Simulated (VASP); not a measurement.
Run report: Ru₂₈H₃O, geometry relaxation (part 1 of 7)

System: Ru₂₈H₃O (slab, 32 atoms in the cell).
Method: Kohn-Sham DFT of a periodic cell, PBE, VASP PAW PBE potentials, recommended (VASP 6.6.1).

The run did not end well.

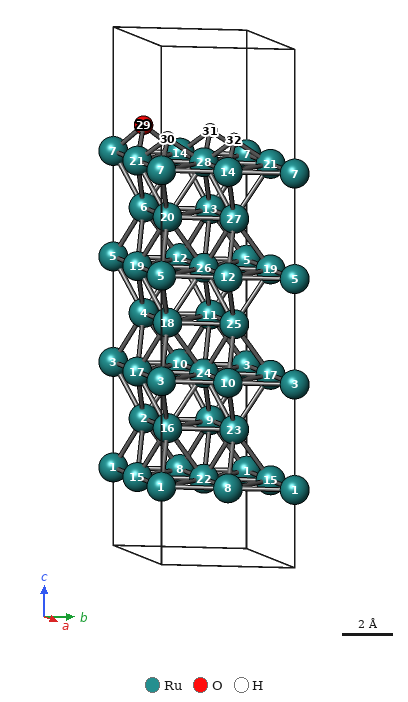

*The input geometry (ball-and-stick view of the cell of the calculation, with the vacuum cut short, seen slightly off an axis; atoms are numbered from 1 in the order of the input).*

## INCAR
```
SYSTEM = H3Ru28O
PREC     = Accurate       ! precision mode
ENCUT    = 450            ! plane-wave cutoff, eV
EDIFF    = 1E-6           ! SCF threshold, eV
ISMEAR   = 0              ! smearing method
SIGMA    = 0.1            ! smearing width, eV
LREAL    = .FALSE.        ! projectors in reciprocal space
LASPH    = .TRUE.         ! aspherical terms in the spheres
NELM     = 100            ! most SCF steps
ALGO     = Normal         ! electronic algorithm
ISIF     = 2              ! what is computed and relaxed
LWAVE    = .FALSE.        ! write WAVECAR
LCHARG   = .FALSE.        ! write CHGCAR
GGA      = PE             ! functional
IBRION   = 2              ! ionic algorithm
NSW      = 60             ! ionic steps
EDIFFG   = -0.01          ! ionic threshold
KPAR     = 8
```

## KPOINTS
```
Automatic mesh
0
G
  8 8 1
  0 0 0
```

## POSCAR
```
H3Ru28O
1.0
    5.4120000000      0.0000000000      0.0000000000
    2.7060000000      4.6869294853      0.0000000000
    0.0000000000      0.0000000000     30.2460000000
Ru O H
28 1 3
Direct
    0.0000000000      0.0000000000      0.2876413410
    0.1666666667      0.1666666667      0.3584275607
    0.0000000000      0.0000000000      0.4292137803
    0.1666666667      0.1666666667      0.5000000000
    0.0000000000      0.0000000000      0.5707862197
    0.1666666667      0.1666666667      0.6415724393
    0.0000000000      0.0000000000      0.7123586590
    0.0000000000      0.5000000000      0.2876413410
    0.1666666667      0.6666666667      0.3584275607
    0.0000000000      0.5000000000      0.4292137803
    0.1666666667      0.6666666667      0.5000000000
    0.0000000000      0.5000000000      0.5707862197
    0.1666666667      0.6666666667      0.6415724393
    0.0000000000      0.5000000000      0.7123586590
    0.5000000000      0.0000000000      0.2876413410
    0.6666666667      0.1666666667      0.3584275607
    0.5000000000      0.0000000000      0.4292137803
    0.6666666667      0.1666666667      0.5000000000
    0.5000000000      0.0000000000      0.5707862197
    0.6666666667      0.1666666667      0.6415724393
    0.5000000000      0.0000000000      0.7123586590
    0.5000000000      0.5000000000      0.2876413410
    0.6666666667      0.6666666667      0.3584275607
    0.5000000000      0.5000000000      0.4292137803
    0.6666666667      0.6666666667      0.5000000000
    0.5000000000      0.5000000000      0.5707862197
    0.6666666667      0.6666666667      0.6415724393
    0.5000000000      0.5000000000      0.7123586590
    0.1666666667      0.1666666667      0.7520333267
    0.6666666667      0.1666666667      0.7470739933
    0.1666666667      0.6666666667      0.7470739933
    0.6666666667      0.6666666667      0.7470739933
```

Machine: 8 threads of Intel Xeon (Sapphire Rapids), 256 GiB of memory available, shared host.

Command:
```bash
cat potpaw_PBE.64/Ru_pv/POTCAR potpaw_PBE.64/O/POTCAR potpaw_PBE.64/H/POTCAR > POTCAR
mpirun -np 8 vasp_std > vasp.out
```

## OSZICAR
```
N       E                     dE             d eps       ncg     rms          rms(c)
DAV:   1     0.448624790775E+04    0.44862E+04   -0.23660E+05  5832   0.151E+03
DAV:   2    -0.894926552102E+02   -0.45757E+04   -0.44120E+04  5064   0.490E+02
DAV:   3    -0.281247818264E+03   -0.19176E+03   -0.18200E+03  6472   0.927E+01
DAV:   4    -0.289732914985E+03   -0.84851E+01   -0.82637E+01  5976   0.150E+01
DAV:   5    -0.290064035002E+03   -0.33112E+00   -0.32929E+00  6448   0.279E+00    0.682E+01
DAV:   6    -0.292525725501E+03   -0.24617E+01   -0.90524E+01  5576   0.400E+01    0.488E+01
DAV:   7    -0.624515932974E+03   -0.33199E+03   -0.84096E+02  6584   0.106E+02    0.141E+02
DAV:   8    -0.516801466816E+03    0.10771E+03   -0.75106E+02  6752   0.515E+01    0.116E+02
DAV:   9    -0.376368305226E+03    0.14043E+03   -0.46162E+02  6184   0.489E+01    0.880E+01
DAV:  10    -0.283275149471E+03    0.93093E+02   -0.32106E+02  6560   0.479E+01    0.425E+01
DAV:  11    -0.272453749179E+03    0.10821E+02   -0.11696E+02  6400   0.225E+01    0.190E+01
DAV:  12    -0.269633039531E+03    0.28207E+01   -0.17054E+01  6192   0.133E+01    0.147E+01
DAV:  13    -0.269336093779E+03    0.29695E+00   -0.24374E+00  5888   0.642E+00    0.129E+01
DAV:  14    -0.269219270985E+03    0.11682E+00   -0.40000E-01  5856   0.263E+00    0.113E+01
DAV:  15    -0.269202778601E+03    0.16492E-01   -0.19136E-01  5696   0.249E+00    0.991E+00
DAV:  16    -0.269030645050E+03    0.17213E+00   -0.45220E-01  5608   0.328E+00    0.493E+00
DAV:  17    -0.269108216525E+03   -0.77571E-01   -0.57552E-01  5504   0.319E+00    0.399E+00
DAV:  18    -0.269082525339E+03    0.25691E-01   -0.22018E-01  5312   0.189E+00    0.531E+00
DAV:  19    -0.269060173429E+03    0.22352E-01   -0.59915E-02  5464   0.120E+00    0.466E+00
DAV:  20    -0.268979843909E+03    0.80330E-01   -0.66574E-02  5592   0.126E+00    0.312E+00
DAV:  21    -0.268922415419E+03    0.57428E-01   -0.90579E-02  5584   0.127E+00    0.857E-01
DAV:  22    -0.268921263123E+03    0.11523E-02   -0.16586E-02  5408   0.499E-01    0.599E-01
DAV:  23    -0.268924983983E+03   -0.37209E-02   -0.57435E-03  5480   0.387E-01    0.719E-01
DAV:  24    -0.268920353690E+03    0.46303E-02   -0.38820E-03  5576   0.367E-01    0.404E-01
DAV:  25    -0.268918079628E+03    0.22741E-02   -0.21781E-03  5808   0.276E-01    0.139E-01
DAV:  26    -0.268918113392E+03   -0.33764E-04   -0.95974E-04  5840   0.147E-01    0.839E-02
DAV:  27    -0.268918206561E+03   -0.93169E-04   -0.31911E-04  5400   0.855E-02    0.536E-02
DAV:  28    -0.268918391737E+03   -0.18518E-03   -0.57375E-05  5440   0.316E-02    0.312E-02
DAV:  29    -0.268918799641E+03   -0.40790E-03   -0.10917E-04  5456   0.421E-02    0.686E-02
DAV:  30    -0.268918810103E+03   -0.10462E-04   -0.25526E-05  5544   0.283E-02    0.447E-02
DAV:  31    -0.268918961242E+03   -0.15114E-03   -0.40783E-05  4920   0.257E-02    0.111E-02
DAV:  32    -0.268919070698E+03   -0.10946E-03   -0.23350E-05  5160   0.165E-02    0.136E-02
DAV:  33    -0.268919097789E+03   -0.27091E-04   -0.89908E-06  4520   0.152E-02    0.958E-03
DAV:  34    -0.268919124876E+03   -0.27087E-04   -0.22241E-06  3664   0.465E-03    0.556E-03
DAV:  35    -0.268919143180E+03   -0.18304E-04   -0.12217E-06  3416   0.548E-03    0.406E-03
DAV:  36    -0.268919156275E+03   -0.13095E-04   -0.14887E-06  3592   0.412E-03    0.632E-03
DAV:  37    -0.268919181220E+03   -0.24945E-04   -0.88892E-07  3288   0.358E-03    0.253E-03
DAV:  38    -0.268919200759E+03   -0.19538E-04   -0.57655E-07  3288   0.233E-03    0.101E-03
DAV:  39    -0.268919219990E+03   -0.19231E-04   -0.88747E-07  3480   0.133E-03    0.170E-03
DAV:  40    -0.268919223890E+03   -0.39001E-05   -0.13640E-07  2856   0.895E-04    0.811E-04
DAV:  41    -0.268919226078E+03   -0.21884E-05   -0.12190E-07  2856   0.549E-04    0.294E-04
DAV:  42    -0.268919226638E+03   -0.55999E-06   -0.34574E-08  2592   0.232E-04
   1 F= -.26891923E+03 E0= -.26884686E+03  d E =-.268919E+03
       N       E                     dE             d eps       ncg     rms          rms(c)
DAV:   1    -0.268030247136E+03    0.88898E+00   -0.13535E+02  4960   0.578E+01    0.285E+00
DAV:   2    -0.269435458065E+03   -0.14052E+01   -0.11556E+01  4992   0.109E+01    0.546E+00
DAV:   3    -0.269358520392E+03    0.76938E-01   -0.27352E+00  6208   0.683E+00    0.428E+00
DAV:   4    -0.269615615998E+03   -0.25710E+00   -0.33695E+00  6544   0.688E+00    0.603E+00
DAV:   5    -0.269162509684E+03    0.45311E+00   -0.58500E-01  6384   0.440E+00    0.253E+00
DAV:   6    -0.269148712162E+03    0.13798E-01   -0.20205E-01  5840   0.244E+00    0.233E+00
DAV:   7    -0.269093224182E+03    0.55488E-01   -0.11012E-01  5720   0.195E+00    0.745E-01
DAV:   8    -0.269095073549E+03   -0.18494E-02   -0.38360E-02  5712   0.118E+00    0.796E-01
DAV:   9    -0.269088809563E+03    0.62640E-02   -0.14667E-02  5680   0.755E-01    0.311E-01
DAV:  10    -0.269088438779E+03    0.37078E-03   -0.38603E-03  5768   0.344E-01    0.257E-01
DAV:  11    -0.269087874527E+03    0.56425E-03   -0.13978E-03  5648   0.192E-01    0.132E-01
DAV:  12    -0.269087807432E+03    0.67096E-04   -0.50709E-04  5688   0.128E-01    0.869E-02
DAV:  13    -0.269087750426E+03    0.57005E-04   -0.21283E-04  5872   0.758E-02    0.295E-02
DAV:  14    -0.269087764217E+03   -0.13791E-04   -0.62627E-05  5416   0.387E-02    0.301E-02
DAV:  15    -0.269087761984E+03    0.22335E-05   -0.21889E-05  5488   0.287E-02    0.171E-02
DAV:  16    -0.269087767897E+03   -0.59133E-05   -0.94292E-06  4768   0.149E-02    0.117E-02
DAV:  17    -0.269087769718E+03   -0.18207E-05   -0.41170E-06  4248   0.117E-02    0.428E-03
DAV:  18    -0.269087774980E+03   -0.52625E-05   -0.11211E-06  3312   0.471E-03    0.334E-03
DAV:  19    -0.269087776351E+03   -0.13702E-05   -0.43186E-07  2688   0.357E-03    0.180E-03
DAV:  20    -0.269087780481E+03   -0.41308E-05   -0.40445E-07  3176   0.156E-03    0.726E-04
DAV:  21    -0.269087781739E+03   -0.12582E-05   -0.13200E-07  2640   0.110E-03    0.772E-04
DAV:  22    -0.269087783330E+03   -0.15903E-05   -0.11839E-07  2848   0.952E-04    0.385E-04
DAV:  23    -0.269087786227E+03   -0.28974E-05   -0.45133E-07  3368   0.949E-04    0.611E-04
DAV:  24    -0.269087786974E+03   -0.74686E-06   -0.11078E-07  2768   0.711E-04
   2 F= -.26908779E+03 E0= -.26901599E+03  d E =-.168560E+00
       N       E                     dE             d eps       ncg     rms          rms(c)
DAV:   1    -0.269079836388E+03    0.79498E-02   -0.13441E+00  4896   0.578E+00    0.280E-01
DAV:   2    -0.269091901277E+03   -0.12065E-01   -0.10665E-01  4912   0.105E+00    0.436E-01
DAV:   3    -0.269095518665E+03   -0.36174E-02   -0.36549E-02  6520   0.725E-01    0.597E-01
DAV:   4    -0.269093974813E+03    0.15439E-02   -0.38181E-02  6624   0.792E-01    0.549E-01
DAV:   5    -0.269090532121E+03    0.34427E-02   -0.42404E-03  6344   0.418E-01    0.237E-01
DAV:   6    -0.269090456255E+03    0.75866E-04   -0.14200E-03  5880   0.243E-01    0.229E-01
DAV:   7    -0.269089912952E+03    0.54330E-03   -0.11031E-03  5752   0.188E-01    0.760E-02
DAV:   8    -0.269089893991E+03    0.18962E-04   -0.36817E-04  5760   0.113E-01    0.600E-02
DAV:   9    -0.269089860326E+03    0.33665E-04   -0.12331E-04  5752   0.669E-02    0.252E-02
DAV:  10    -0.269089855269E+03    0.50573E-05   -0.42099E-05  5616   0.366E-02    0.176E-02
DAV:  11    -0.269089853588E+03    0.16805E-05   -0.81559E-06  4784   0.156E-02    0.126E-02
DAV:  12    -0.269089853592E+03   -0.40600E-08   -0.46155E-06  4288   0.105E-02
   3 F= -.26908985E+03 E0= -.26901793E+03  d E =-.170627E+00
       N       E                     dE             d eps       ncg     rms          rms(c)
DAV:   1    -0.268927456434E+03    0.16240E+00   -0.25561E+01  5136   0.256E+01    0.131E+00
DAV:   2    -0.269142963497E+03   -0.21551E+00   -0.20398E+00  4880   0.454E+00    0.151E+00
DAV:   3    -0.269411605657E+03   -0.26864E+00   -0.12768E+00  6760   0.416E+00    0.451E+00
DAV:   4    -0.269156993932E+03    0.25461E+00   -0.12389E+00  6752   0.355E+00    0.156E+00
DAV:   5    -0.269142734640E+03    0.14259E-01   -0.11008E-01  6384   0.211E+00    0.130E+00
DAV:   6    -0.269127966323E+03    0.14768E-01   -0.32652E-02  6248   0.124E+00    0.744E-01
DAV:   7    -0.269126113585E+03    0.18527E-02   -0.22721E-02  5936   0.104E+00    0.662E-01
DAV:   8    -0.269121350542E+03    0.47630E-02   -0.12464E-02  5856   0.650E-01    0.255E-01
DAV:   9    -0.269121038478E+03    0.31206E-03   -0.23446E-03  5816   0.261E-01    0.164E-01
DAV:  10    -0.269120807699E+03    0.23078E-03   -0.11226E-03  5696   0.194E-01    0.844E-02
DAV:  11    -0.269120753376E+03    0.54323E-04   -0.20103E-04  5832   0.791E-02    0.520E-02
DAV:  12    -0.269120751869E+03    0.15067E-05   -0.98708E-05  5496   0.561E-02    0.424E-02
DAV:  13    -0.269120737332E+03    0.14537E-04   -0.38905E-05  5600   0.393E-02    0.180E-02
DAV:  14    -0.269120737141E+03    0.19181E-06   -0.13712E-05  5064   0.182E-02    0.127E-02
DAV:  15    -0.269120739158E+03   -0.20173E-05   -0.34699E-06  3952   0.917E-03    0.675E-03
DAV:  16    -0.269120741247E+03   -0.20894E-05   -0.12535E-06  2896   0.646E-03    0.551E-03
DAV:  17    -0.269120744542E+03   -0.32947E-05   -0.71893E-07  2832   0.433E-03    0.174E-03
DAV:  18    -0.269120746922E+03   -0.23798E-05   -0.26591E-07  2640   0.245E-03    0.180E-03
DAV:  19    -0.269120748518E+03   -0.15964E-05   -0.14230E-07  2640   0.200E-03    0.589E-04
DAV:  20    -0.269120752191E+03   -0.36726E-05   -0.18259E-07  2984   0.109E-03    0.820E-04
DAV:  21    -0.269120754054E+03   -0.18629E-05   -0.86486E-08  2672   0.985E-04    0.489E-04
DAV:  22    -0.269120755884E+03   -0.18302E-05   -0.70411E-08  2696   0.511E-04    0.317E-04
DAV:  23    -0.269120757453E+03   -0.15696E-05   -0.75447E-08  2784   0.511E-04    0.389E-04
DAV:  24    -0.269120758675E+03   -0.12216E-05   -0.79040E-08  2776   0.497E-04    0.169E-04
DAV:  25    -0.269120759356E+03   -0.68135E-06   -0.44451E-08  2608   0.252E-04
   4 F= -.26912076E+03 E0= -.26904896E+03  d E =-.309058E-01
       N       E                     dE             d eps       ncg     rms          rms(c)
DAV:   1    -0.269120276360E+03    0.48232E-03   -0.79354E-02  5160   0.143E+00    0.730E-02
DAV:   2    -0.269120942146E+03   -0.66579E-03   -0.62971E-03  4880   0.253E-01    0.880E-02
DAV:   3    -0.269121741047E+03   -0.79890E-03   -0.37408E-03  6760   0.227E-01    0.244E-01
DAV:   4    -0.269120930080E+03    0.81097E-03   -0.28493E-03  6744   0.208E-01    0.701E-02
DAV:   5    -0.269120927726E+03    0.23542E-05   -0.21186E-04  6280   0.993E-02    0.701E-02
DAV:   6    -0.269120884961E+03    0.42765E-04   -0.98379E-05  6320   0.699E-02    0.381E-02
DAV:   7    -0.269120890170E+03   -0.52094E-05   -0.85927E-05  6040   0.608E-02    0.435E-02
DAV:   8    -0.269120869842E+03    0.20329E-04   -0.50402E-05  5928   0.397E-02    0.154E-02
DAV:   9    -0.269120869079E+03    0.76229E-06   -0.76817E-06  4848   0.154E-02
   5 F= -.26912087E+03 E0= -.26904905E+03  d E =-.310155E-01
       N       E                     dE             d eps       ncg     rms          rms(c)
DAV:   1    -0.269105373109E+03    0.15497E-01   -0.30423E+00  5192   0.896E+00    0.362E-01
DAV:   2    -0.269165809806E+03   -0.60437E-01   -0.33843E-01  5176   0.202E+00    0.164E+00
DAV:   3    -0.269130823867E+03    0.34986E-01   -0.18909E-01  5528   0.160E+00    0.482E-01
DAV:   4    -0.269128720152E+03    0.21037E-02   -0.10689E-02  5744   0.426E-01    0.251E-01
DAV:   5    -0.269128439207E+03    0.28094E-03   -0.21919E-03  5824   0.327E-01    0.203E-01
DAV:   6    -0.269128523529E+03   -0.84322E-04   -0.17511E-03  5880   0.279E-01    0.210E-01
DAV:   7    -0.269128218703E+03    0.30483E-03   -0.11170E-03  5704   0.234E-01    0.141E-01
DAV:   8    -0.269127983328E+03    0.23537E-03   -0.55439E-04  5760   0.138E-01    0.431E-02
DAV:   9    -0.269127986833E+03   -0.35048E-05   -0.13045E-04  5680   0.593E-02    0.371E-02
DAV:  10    -0.269127970437E+03    0.16396E-04   -0.42501E-05  5608   0.414E-02    0.122E-02
DAV:  11    -0.269127970411E+03    0.26339E-07   -0.62413E-06  4888   0.121E-02
   6 F= -.26912797E+03 E0= -.26905664E+03  d E =-.710133E-02
       N       E                     dE             d eps       ncg     rms          rms(c)
DAV:   1    -0.269116857181E+03    0.11113E-01   -0.17059E+00  5200   0.671E+00    0.272E-01
DAV:   2    -0.269149071888E+03   -0.32215E-01   -0.18434E-01  5160   0.149E+00    0.117E+00
DAV:   3    -0.269131349021E+03    0.17723E-01   -0.10090E-01  5544   0.119E+00    0.382E-01
DAV:   4    -0.269130110429E+03    0.12386E-02   -0.66987E-03  5824   0.348E-01    0.214E-01
DAV:   5    -0.269129774076E+03    0.33635E-03   -0.13723E-03  5824   0.265E-01    0.151E-01
DAV:   6    -0.269129784638E+03   -0.10562E-04   -0.93145E-04  5816   0.200E-01    0.149E-01
DAV:   7    -0.269129659873E+03    0.12476E-03   -0.60914E-04  5696   0.168E-01    0.105E-01
DAV:   8    -0.269129529575E+03    0.13030E-03   -0.31813E-04  5752   0.104E-01    0.333E-02
DAV:   9    -0.269129534082E+03   -0.45078E-05   -0.79657E-05  5632   0.488E-02    0.314E-02
DAV:  10    -0.269129521790E+03    0.12293E-04   -0.28094E-05  5600   0.336E-02    0.864E-03
DAV:  11    -0.269129522170E+03   -0.38041E-06   -0.41626E-06  4512   0.929E-03
   7 F= -.26912952E+03 E0= -.26905859E+03  d E =-.865309E-02
       N       E                     dE             d eps       ncg     rms          rms(c)
DAV:   1    -0.269124858424E+03    0.46634E-02   -0.13623E+00  4840   0.544E+00    0.286E-01
DAV:   2    -0.269134125269E+03   -0.92668E-02   -0.92137E-02  4832   0.967E-01    0.246E-01
DAV:   3    -0.269151576363E+03   -0.17451E-01   -0.59637E-02  6928   0.984E-01    0.109E+00
DAV:   4    -0.269134526113E+03    0.17050E-01   -0.41867E-02  6544   0.789E-01    0.268E-01
DAV:   5    -0.269134751815E+03   -0.22570E-03   -0.41057E-03  6248   0.382E-01    0.316E-01
DAV:   6    -0.269133849618E+03    0.90220E-03   -0.14385E-03  6136   0.255E-01    0.181E-01
DAV:   7    -0.269133914088E+03   -0.64469E-04   -0.10328E-03  5816   0.204E-01    0.170E-01
DAV:   8    -0.269133530193E+03    0.38389E-03   -0.72049E-04  5760   0.164E-01    0.388E-02
DAV:   9    -0.269133547592E+03   -0.17399E-04   -0.12546E-04  5664   0.622E-02    0.463E-02
DAV:  10    -0.269133522003E+03    0.25589E-04   -0.53034E-05  5584   0.472E-02    0.146E-02
DAV:  11    -0.269133522154E+03   -0.15059E-06   -0.88968E-06  4936   0.151E-02
   8 F= -.26913352E+03 E0= -.26906259E+03  d E =-.399998E-02
       N       E                     dE             d eps       ncg     rms          rms(c)
DAV:   1    -0.269124596779E+03    0.89252E-02   -0.16427E+00  4832   0.597E+00    0.314E-01
DAV:   2    -0.269136192805E+03   -0.11596E-01   -0.11239E-01  4912   0.107E+00    0.305E-01
DAV:   3    -0.269159829219E+03   -0.23636E-01   -0.91144E-02  6896   0.118E+00    0.129E+00
DAV:   4    -0.269136129688E+03    0.23700E-01   -0.52631E-02  6624   0.881E-01    0.281E-01
DAV:   5    -0.269136096834E+03    0.32854E-04   -0.34452E-03  6152   0.350E-01    0.301E-01
DAV:   6    -0.269135484796E+03    0.61204E-03   -0.15118E-03  6136   0.264E-01    0.196E-01
DAV:   7    -0.269135569090E+03   -0.84294E-04   -0.12507E-03  5848   0.235E-01    0.192E-01
DAV:   8    -0.269135081938E+03    0.48715E-03   -0.80919E-04  5808   0.179E-01    0.497E-02
DAV:   9    -0.269135100500E+03   -0.18562E-04   -0.16398E-04  5720   0.722E-02    0.552E-02
DAV:  10    -0.269135062988E+03    0.37513E-04   -0.68544E-05  5648   0.542E-02    0.150E-02
DAV:  11    -0.269135063492E+03   -0.50432E-06   -0.11796E-05  4968   0.170E-02    0.122E-02
DAV:  12    -0.269135063110E+03    0.38227E-06   -0.38323E-06  4224   0.102E-02
```

## Parts of OUTCAR
```
SYSTEM = H3Ru28O
   PREC = Accurate
   ENCUT = 450
   EDIFF = 1E-6
   ISMEAR = 0
   LREAL = .FALSE.
   LASPH = .TRUE.
   NELM = 100
   ISIF = 2
   GGA = PE
   IBRION = 2
   NSW = 60
   EDIFFG = -0.01
```

The PBE relaxation behind this (32 atoms in its input) was stopped at its time limit after 2.5 h of wall time on 8 MPI ranks of Intel Xeon Platinum 8488C (Sapphire Rapids). The machine was shared, so the time is rough.
